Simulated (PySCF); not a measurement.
# CoN₄H₁₂ (+2): ligand-field states

What do calculations give for the ligand-field states of CoN₄H₁₂ (+2)?

Programs: PySCF 2.14.0, with routines of our own; each step states its level. All values are computed. Atoms count from 0.

## 1. The starting structure

17 atoms, charge 2, states of the metal's open shell are computed; geometry from: model start, shaken.

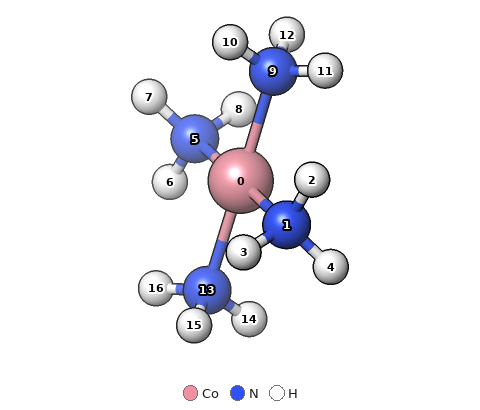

The starting geometry (cobalt pink, nitrogen blue, hydrogen white); sticks join atoms by distance alone.

## 2. Optimising the geometry at PBE0-D3(BJ)/def2-SVP

What the job is given:

```
{"job": {"xc": "PBE0", "basis": "def2-SVP", "d3": "d3bj", "grid": 1, "maxiter": 45, "solvent": "water", "kind": "geom"}, "charge": 2, "metal": "Co", "open_shell": "d7"}
Co     0.000020     0.004480    -0.004110
N      1.946640    -0.006820    -0.014870
H      2.351240     0.962460    -0.007380
H      2.341030    -0.463830     0.821460
H      2.351920    -0.485140    -0.816540
N     -1.949570    -0.020160    -0.006860
H     -2.378860    -0.961700    -0.027630
H     -2.353860     0.452170     0.820170
H     -2.347990     0.468380    -0.853860
N     -0.008080     1.959270     0.001700
H     -0.022950     2.343170     0.927680
H      0.803970     2.366250    -0.483290
H     -0.816590     2.363600    -0.479930
N     -0.001680    -1.958340     0.000960
H     -0.018380    -2.349190    -0.921970
H      0.792900    -2.337450     0.472970
H     -0.825730    -2.320330     0.482610
```

Launch:

```
$ OMP_NUM_THREADS=1 python lf_run.py task.json out
```

The driver reads the jobs from task.json and runs them one after another.

The program printed:

```text
step   0  E = -1608.03726787  max force = 0.025036
step   1  E = -1608.03913998  max force = 0.011305
step   2  E = -1608.04094405  max force = 0.004899
step   3  E = -1608.04131884  max force = 0.002738
step   4  E = -1608.04141642  max force = 0.000909
step   5  E = -1608.04146032  max force = 0.000618
step   6  E = -1608.04148955  max force = 0.000990
step   7  E = -1608.04153410  max force = 0.001187
step   8  E = -1608.04160987  max force = 0.001962
step   9  E = -1608.04174731  max force = 0.002763
step  10  E = -1608.04186765  max force = 0.002133
step  11  E = -1608.04205976  max force = 0.000975
step  12  E = -1608.04209693  max force = 0.000547
step  13  E = -1608.04210378  max force = 0.000198
optimisation converged
```

It took 7 min on 1 thread of AMD EPYC 7R43, shared host; peak memory 1.5 GiB.

The steps of the relaxation:

```tsv
step	energy from step 0 (eV)	largest force component (eV/Å)
0	0.0000	1.2874
1	-0.0509	0.5813
2	-0.1000	0.2519
3	-0.1102	0.1408
4	-0.1129	0.0467
5	-0.1141	0.0318
6	-0.1149	0.0509
7	-0.1161	0.0610
8	-0.1182	0.1009
9	-0.1219	0.1421
10	-0.1252	0.1097
11	-0.1304	0.0501
12	-0.1314	0.0281
13	-0.1316	0.0102
```

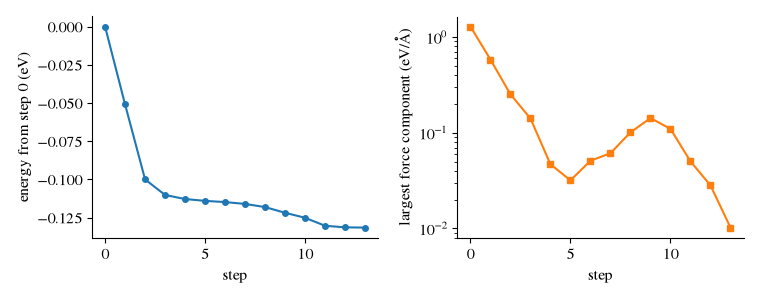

Energy and force, step by step.

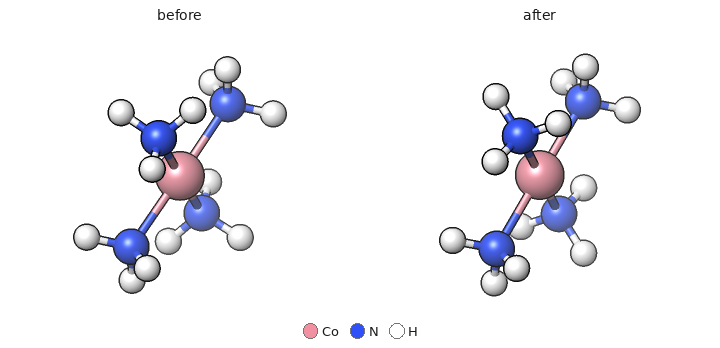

The geometry before (left) and after (right).

Close pairs (by a distance rule), those that changed most:

```tsv
bond	before (Å)	after (Å)	change (Å)
N5–H8	1.056	1.024	-0.032
N1–H2	1.050	1.022	-0.028
N13–H15	0.999	1.022	+0.023
N13–H14	1.002	1.024	+0.022
N9–H10	1.003	1.024	+0.022
Co0–N1	1.947	1.965	+0.018
Co0–N5	1.950	1.965	+0.015
N5–H6	1.035	1.023	-0.012
```

Where it ended (Å):

```xyz
17
CoH12N4
Co   -0.00750    0.00066   -0.00496
N     1.95023   -0.04754    0.15612
H     2.41567    0.86246    0.12844
H     2.25247   -0.48040    1.03376
H     2.39296   -0.60147   -0.58254
N    -1.96616    0.04924   -0.15804
H    -2.43232   -0.86062   -0.13880
H    -2.40278    0.59378    0.59130
H    -2.27471    0.49430   -1.02730
N     0.04198    1.96521   -0.03174
H     0.47094    2.35391    0.81304
H     0.60110    2.32981   -0.80836
H    -0.86712    2.42612   -0.11220
N    -0.05705   -1.96384    0.01248
H    -0.49484   -2.34387   -0.83169
H     0.85144   -2.42776    0.08055
H    -0.61028   -2.33317    0.79103
```

```tsv
at the end point	value
point group (found at 0.08 Å tolerance)	Ci
rotational constants (GHz, main isotopes)	3.367, 3.365, 1.745
⟨S²⟩	0.754
```

## 3. Ligand-field states: state-averaged CASSCF in water

What the job is given:

```
{"job": {"kind": "lf", "basis": {"metal": "x2c-TZVPall", "ligand": "x2c-SVPall"}, "nevpt": true, "solvent": "water"}, "charge": 2, "metal": "Co", "open_shell": "d7"}
Co     0.000000     0.000000     0.000000
N      1.965079    -0.000401     0.000000
H      2.405158     0.921267    -0.048439
H      2.349944    -0.441250     0.840480
H      2.357161    -0.529901    -0.783844
N     -1.965079     0.000401    -0.000000
H     -2.405158    -0.921267     0.048439
H     -2.357161     0.529901     0.783844
H     -2.349944     0.441250    -0.840480
N     -0.000401     1.965274    -0.000000
H      0.489570     2.351011     0.812290
H      0.482715     2.354961    -0.814482
H     -0.923244     2.405263     0.004455
N      0.000401    -1.965274     0.000000
H     -0.489570    -2.351011    -0.812290
H      0.923244    -2.405263    -0.004455
H     -0.482715    -2.354961     0.814482
```

With the program's defaults for keys left out, this is: state-averaged CASSCF of the metal d shell, SC-NEVPT2 on the averaged canonical orbitals, state-interaction spin-orbit coupling.

The program printed:

```text
basis functions 164, electrons 65, active (7e, 5o)
stage 1: DIIS on the effective Fock matrix, level shift 0.30
cycle   1  E = -1615.7995921937  dE = -1.616e+03  max|g| = 4.404e-01
cycle   2  E = -1616.2894478760  dE = -4.899e-01  max|g| = 1.899e-01
cycle   3  E = -1616.0161551940  dE =  2.733e-01  max|g| = 4.228e-01
cycle   4  E = -1616.3462766424  dE = -3.301e-01  max|g| = 1.326e-01
cycle   5  E = -1616.3662355776  dE = -1.996e-02  max|g| = 5.428e-02
cycle   6  E = -1616.3696932389  dE = -3.458e-03  max|g| = 2.757e-02
cycle   7  E = -1616.3696342261  dE =  5.901e-05  max|g| = 5.078e-02
cycle   8  E = -1616.3714747449  dE = -1.841e-03  max|g| = 2.235e-02
cycle   9  E = -1616.3719258918  dE = -4.511e-04  max|g| = 3.221e-03
cycle  10  E = -1616.3719460272  dE = -2.014e-05  max|g| = 1.645e-03
cycle  11  E = -1616.3719492255  dE = -3.198e-06  max|g| = 1.347e-03
cycle  12  E = -1616.3719526713  dE = -3.446e-06  max|g| = 6.633e-04
cycle  13  E = -1616.3719527145  dE = -4.318e-08  max|g| = 1.029e-03
cycle  14  E = -1616.3719529705  dE = -2.560e-07  max|g| = 1.118e-03
cycle  15  E = -1616.3719532388  dE = -2.684e-07  max|g| = 1.017e-03
cycle  16  E = -1616.3719535095  dE = -2.707e-07  max|g| = 8.378e-04
cycle  17  E = -1616.3719537522  dE = -2.427e-07  max|g| = 6.107e-04
cycle  18  E = -1616.3719538824  dE = -1.303e-07  max|g| = 4.428e-04
cycle  19  E = -1616.3719539387  dE = -5.621e-08  max|g| = 3.465e-04
cycle  20  E = -1616.3719539672  dE = -2.851e-08  max|g| = 2.869e-04
cycle  21  E = -1616.3719539839  dE = -1.675e-08  max|g| = 2.442e-04
cycle  22  E = -1616.3719539984  dE = -1.449e-08  max|g| = 2.001e-04
cycle  23  E = -1616.3719540082  dE = -9.792e-09  max|g| = 1.638e-04
cycle  24  E = -1616.3719540140  dE = -5.783e-09  max|g| = 1.331e-04
cycle  25  E = -1616.3719540177  dE = -3.706e-09  max|g| = 1.148e-04
cycle  26  E = -1616.3719540201  dE = -2.385e-09  max|g| = 1.015e-04
cycle  27  E = -1616.3719540219  dE = -1.829e-09  max|g| = 8.739e-05
cycle  28  E = -1616.3719540232  dE = -1.313e-09  max|g| = 7.780e-05
cycle  29  E = -1616.3719540243  dE = -1.127e-09  max|g| = 6.727e-05
cycle  30  E = -1616.3719540251  dE = -7.915e-10  max|g| = 5.912e-05
cycle  31  E = -1616.3719540259  dE = -7.651e-10  max|g| = 5.037e-05
cycle  32  E = -1616.3719540264  dE = -5.496e-10  max|g| = 4.132e-05
cycle  33  E = -1616.3719540270  dE = -5.593e-10  max|g| = 3.066e-05
cycle  34  E = -1616.3719540273  dE = -3.129e-10  max|g| = 2.073e-05
cycle  35  E = -1616.3719540276  dE = -2.774e-10  max|g| = 1.212e-05
cycle  36  E = -1616.3719540277  dE = -1.407e-10  max|g| = 1.061e-05
cycle  37  E = -1616.3719540278  dE = -3.638e-11  max|g| = 9.290e-06
converged average energy = -1616.3719540278

 mult deg   label        CASSCF/cm-1   NEVPT2/cm-1
   2   1   2Ag                 0.0           0.0
   4   1   4Ag             -4513.8        2649.1
   4   1   4Ag             -4508.2        2655.9
   2   1   2Ag              2852.6        2707.5
   2   1   2Ag              2854.6        2709.7
   4   1   4Ag             -4249.8        3015.4
   4   1   4Ag             -3759.5        3316.9
   4   1   4Ag              4417.4       11754.9
   4   1   4Ag              4422.4       11761.1
   2   1   2Ag             10399.4       12532.3
   2   1   2Ag             13346.3       19065.7
   2   1   2Ag             15518.1       21058.9
   2   1   2Ag             15523.2       21065.0
   2   1   2Ag             16700.4       22292.2
   2   1   2Ag             18473.2       22402.9
   2   1   2Ag             17431.7       22740.5
   2   1   2Ag             17435.1       22744.5
   2   1   2Ag             17518.2       23295.3
   4   1   4Ag             12973.2       25090.8
   2   1   2Ag             23732.5       25758.8
   2   1   2Ag             22734.0       27743.6
   2   1   2Ag             22905.4       27764.2
   2   1   2Ag             22909.8       27769.3
   2   1   2Ag             23821.9       28488.1
   4   1   4Ag             20733.6       29601.4
   4   1   4Ag             20733.0       29601.6
   2   1   2Ag             28514.4       32412.6
   2   1   2Ag             28519.5       32418.8
   4   1   4Ag             31628.9       40775.5
   2   1   2Ag             33108.9       41434.3
   2   1   2Ag             32969.0       43243.5
   2   1   2Ag             33241.2       43320.5
   2   1   2Ag             33237.8       43321.5
   2   1   2Ag             34452.8       44129.9
   2   1   2Ag             35523.3       45625.3
   2   1   2Ag             35526.4       45628.4
   2   1   2Ag             35608.9       45755.3
   2   1   2Ag             36232.0       46043.3
   2   1   2Ag             45198.5       51571.4
   2   1   2Ag             45200.7       51573.6
   2   1   2Ag             46338.9       53009.4
   2   1   2Ag             48153.0       53182.0
   2   1   2Ag             50726.5       57437.2
   2   1   2Ag             50727.2       57437.8
   2   1   2Ag             51120.4       57817.7
   2   1   2Ag             63895.6       65282.6
   2   1   2Ag             68867.7       71809.7
   2   1   2Ag             74647.4       77254.1
   2   1   2Ag             74653.9       77261.4
   2   1   2Ag             77903.8       80660.7

spin-orbit levels / cm-1
      0.00  x2  2Ag 0.93
   2268.75  x2  4Ag 0.27 4Ag 0.24 2Ag 0.18
   2317.61  x2  4Ag 0.34 4Ag 0.32 4Ag 0.27
   2560.75  x2  4Ag 0.23 4Ag 0.22 4Ag 0.21
   2768.68  x2  4Ag 0.45 4Ag 0.44 4Ag 0.04
   2904.96  x2  4Ag 0.28 4Ag 0.28 4Ag 0.18
   3028.27  x2  4Ag 0.34 2Ag 0.31 2Ag 0.30
   3421.10  x2  4Ag 0.65 4Ag 0.15 4Ag 0.10
   3635.88  x2  4Ag 0.51 4Ag 0.24 4Ag 0.09
   4048.05  x2  4Ag 0.59 4Ag 0.15 4Ag 0.15
   4187.76  x2  4Ag 0.34 4Ag 0.14 2Ag 0.12
  11681.57  x2  4Ag 0.50 4Ag 0.49
  11912.41  x2  4Ag 0.51 4Ag 0.48
  12075.99  x2  4Ag 0.48 4Ag 0.45 2Ag 0.06
  12221.67  x2  4Ag 0.46 4Ag 0.45 2Ag 0.08
  12886.39  x2  2Ag 0.85 4Ag 0.07 4Ag 0.07
  19187.68  x2  2Ag 0.92 2Ag 0.03 2Ag 0.03
  21150.03  x2  2Ag 0.48 2Ag 0.46 2Ag 0.04
  21416.98  x2  2Ag 0.44 2Ag 0.42 2Ag 0.07
  22576.25  x2  2Ag 0.87 2Ag 0.04 2Ag 0.03
  22650.82  x2  2Ag 0.88 2Ag 0.03
  22914.66  x2  2Ag 0.47 2Ag 0.43 2Ag 0.08
  22985.95  x2  2Ag 0.45 2Ag 0.41 2Ag 0.08
  23676.76  x2  2Ag 0.86 2Ag 0.05 2Ag 0.05
  25101.12  x2  4Ag 0.78 2Ag 0.20
  25343.43  x2  4Ag 0.98
  26254.63  x2  2Ag 0.77 4Ag 0.20
  27923.70  x2  2Ag 0.96
  27962.73  x2  2Ag 0.53 2Ag 0.44
  28015.95  x2  2Ag 0.53 2Ag 0.44
```

Run time: 17 s. Hardware: 1 thread of AMD EPYC 7R43, shared host; peak memory 0.64 GiB.

Key values:

```tsv
quantity	value
spin-orbit constant ζ	508 cm⁻¹
```

Powder susceptibility:

```tsv
T (K)	χT (cm³ K/mol)	μ(eff)
2	0.659	2.29
5	0.660	2.30
10	0.663	2.30
20	0.668	2.31
30	0.673	2.32
50	0.682	2.34
75	0.695	2.36
100	0.707	2.38
150	0.732	2.42
200	0.756	2.46
250	0.781	2.50
300	0.806	2.54
```

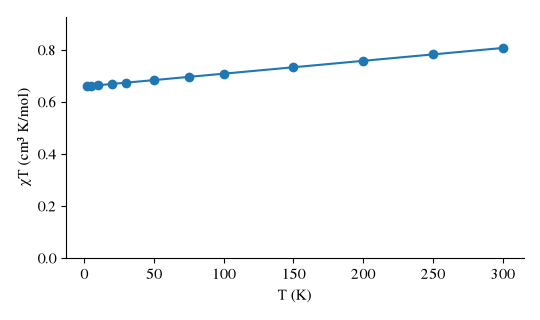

χT against temperature.

The fields below are evaluated on a grid from the run's orbitals.

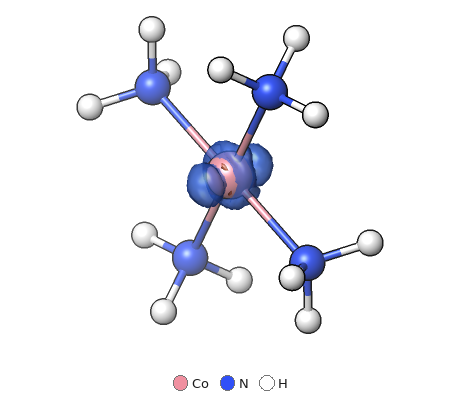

Spin density at ±0.4 e/Å³ (alpha excess blue, beta excess red).

In these pictures sticks join atoms by distance alone, so bonds to metals can be missing or extra.

## 4. Ligand-field states: state-averaged CASSCF (basis x2c-TZVPall) in water

The job, as its differences from that of step 3:

```diff
@@ -1,2 +1,2 @@
-{"job": {"kind": "lf", "basis": {"metal": "x2c-TZVPall", "ligand": "x2c-SVPall"}, "nevpt": true, "solvent": "water"}, "charge": 2, "metal": "Co", "open_shell": "d7"}
+{"job": {"kind": "lf", "basis": "x2c-TZVPall", "nevpt": true, "solvent": "water"}, "charge": 2, "metal": "Co", "open_shell": "d7"}
 Co     0.000000     0.000000     0.000000
```

Level: state-averaged CASSCF of the metal d shell, SC-NEVPT2 on the averaged canonical orbitals, state-interaction spin-orbit coupling.

The program printed:

```text
basis functions 244, electrons 65, active (7e, 5o)
stage 1: DIIS on the effective Fock matrix, level shift 0.30
cycle   1  E = -1616.0430521735  dE = -1.616e+03  max|g| = 3.757e-01
cycle   2  E = -1616.5436640168  dE = -5.006e-01  max|g| = 1.947e-01
cycle   3  E = -1616.2693905566  dE =  2.743e-01  max|g| = 3.979e-01
cycle   4  E = -1616.6120633143  dE = -3.427e-01  max|g| = 1.014e-01
cycle   5  E = -1616.6251080201  dE = -1.304e-02  max|g| = 3.290e-02
cycle   6  E = -1616.6270395580  dE = -1.932e-03  max|g| = 2.943e-02
cycle   7  E = -1616.6276332766  dE = -5.937e-04  max|g| = 2.532e-02
cycle   8  E = -1616.6280737125  dE = -4.404e-04  max|g| = 7.450e-03
cycle   9  E = -1616.6280503194  dE =  2.339e-05  max|g| = 1.239e-02
cycle  10  E = -1616.6280598621  dE = -9.543e-06  max|g| = 1.309e-02
cycle  11  E = -1616.6281329206  dE = -7.306e-05  max|g| = 8.683e-03
...
cycle  32  E = -1616.6281916782  dE = -8.192e-10  max|g| = 4.288e-05
cycle  33  E = -1616.6281916787  dE = -5.145e-10  max|g| = 3.813e-05
cycle  34  E = -1616.6281916791  dE = -3.722e-10  max|g| = 3.414e-05
cycle  35  E = -1616.6281916794  dE = -3.024e-10  max|g| = 2.922e-05
cycle  36  E = -1616.6281916796  dE = -2.240e-10  max|g| = 2.459e-05
cycle  37  E = -1616.6281916798  dE = -1.587e-10  max|g| = 2.143e-05
cycle  38  E = -1616.6281916799  dE = -9.413e-11  max|g| = 1.863e-05
cycle  39  E = -1616.6281916799  dE = -8.367e-11  max|g| = 1.596e-05
cycle  40  E = -1616.6281916800  dE = -4.320e-11  max|g| = 1.339e-05
stage 2: quasi-Newton rotations from the point of smallest gradient
cycle  42  E = -1616.6281916801  dE = -1.498e-10  max|g| = 5.592e-06
converged average energy = -1616.6281916801

 mult deg   label        CASSCF/cm-1   NEVPT2/cm-1
   2   1   2Ag                 0.0           0.0
   4   1   4Ag             -4724.8        2227.8
   4   1   4Ag             -4719.3        2234.4
   4   1   4Ag             -4512.5        2570.4
   2   1   2Ag              2764.8        2589.1
   2   1   2Ag              2766.8        2591.1
   4   1   4Ag             -3973.7        2875.9
   4   1   4Ag              4126.5       11218.6
   4   1   4Ag              4131.3       11224.7
   2   1   2Ag             10189.6       12199.4
   2   1   2Ag             13104.2       18607.2
   2   1   2Ag             15250.1       20548.7
   2   1   2Ag             15255.0       20554.5
   2   1   2Ag             16584.4       21915.6
   2   1   2Ag             18250.2       21923.1
   2   1   2Ag             17267.8       22312.0
   2   1   2Ag             17264.3       22314.4
   2   1   2Ag             17309.1       22794.0
   4   1   4Ag             12502.1       24182.4
   2   1   2Ag             23501.4       25342.2
   2   1   2Ag             22612.8       27210.6
   2   1   2Ag             22617.3       27215.7
   2   1   2Ag             22478.7       27219.8
   2   1   2Ag             23524.1       27919.5
   4   1   4Ag             20373.4       28793.9
   4   1   4Ag             20372.8       28794.1
   2   1   2Ag             28298.1       31881.5
   2   1   2Ag             28303.0       31887.4
   4   1   4Ag             31378.8       39994.2
   2   1   2Ag             32708.8       40761.1
   2   1   2Ag             32741.0       42228.8
   2   1   2Ag             32496.6       42318.3
   2   1   2Ag             32736.0       42353.2
   2   1   2Ag             33989.1       43216.6
   2   1   2Ag             35146.4       44754.9
   2   1   2Ag             35149.2       44757.9
   2   1   2Ag             35263.8       44915.3
   2   1   2Ag             35808.5       45114.6
   2   1   2Ag             44845.0       50721.2
   2   1   2Ag             44847.1       50723.3
   2   1   2Ag             46063.4       52207.1
   2   1   2Ag             47830.9       52389.9
   2   1   2Ag             50432.4       56598.8
   2   1   2Ag             50433.1       56599.5
   2   1   2Ag             50840.1       56987.9
   2   1   2Ag             63611.8       64525.4
   2   1   2Ag             68506.0       70901.4
   2   1   2Ag             74367.3       76378.8
   2   1   2Ag             74373.8       76385.7
   2   1   2Ag             77634.0       79760.9

spin-orbit levels / cm-1
      0.00  x2  2Ag 0.92 4Ag 0.03
   1912.35  x2  4Ag 0.38 4Ag 0.30 4Ag 0.25
   1927.90  x2  4Ag 0.35 4Ag 0.28 4Ag 0.17
   2242.29  x2  4Ag 0.29 4Ag 0.28 4Ag 0.17
   2376.15  x2  4Ag 0.45 4Ag 0.44 4Ag 0.06
   2615.97  x2  2Ag 0.26 2Ag 0.26 4Ag 0.18
   2796.34  x2  4Ag 0.45 2Ag 0.25 2Ag 0.24
   3002.39  x2  4Ag 0.62 4Ag 0.16 4Ag 0.11
   3245.21  x2  4Ag 0.54 4Ag 0.16 4Ag 0.10
   3656.45  x2  4Ag 0.55 4Ag 0.15 4Ag 0.15
   3883.71  x2  4Ag 0.28 2Ag 0.18 2Ag 0.18
  11154.60  x2  4Ag 0.50 4Ag 0.49
  11392.26  x2  4Ag 0.51 4Ag 0.48
  11573.64  x2  4Ag 0.50 4Ag 0.46 2Ag 0.03
  11729.29  x2  4Ag 0.47 4Ag 0.46 2Ag 0.06
  12547.46  x2  2Ag 0.90 4Ag 0.05 4Ag 0.05
  18743.53  x2  2Ag 0.92 2Ag 0.04 2Ag 0.04
  20660.16  x2  2Ag 0.48 2Ag 0.47 2Ag 0.04
  20936.20  x2  2Ag 0.44 2Ag 0.42 2Ag 0.07
  22183.00  x2  2Ag 0.87 2Ag 0.03
  22210.49  x2  2Ag 0.85 2Ag 0.04 2Ag 0.04
  22505.30  x2  2Ag 0.46 2Ag 0.42 2Ag 0.09
  22572.05  x2  2Ag 0.44 2Ag 0.40 2Ag 0.10
  23197.28  x2  2Ag 0.85 2Ag 0.06 2Ag 0.06
  24290.91  x2  4Ag 0.88 2Ag 0.10
  24461.70  x2  4Ag 0.98
  25780.50  x2  2Ag 0.86 4Ag 0.11
  27409.01  x2  2Ag 0.92
  27423.01  x2  2Ag 0.52 2Ag 0.44
  27476.13  x2  2Ag 0.51 2Ag 0.43 2Ag 0.03
```

Run time: 31 s. Hardware: 1 thread of AMD EPYC 7R43, shared host; peak memory 1 GiB.

In short:

```tsv
quantity	value
spin-orbit constant ζ	508 cm⁻¹
```

Powder susceptibility:

```tsv
T (K)	χT (cm³ K/mol)	μ(eff)
2	0.673	2.32
20	0.682	2.34
100	0.724	2.41
300	0.830	2.58
```

(Continued in part 2 of 2.)
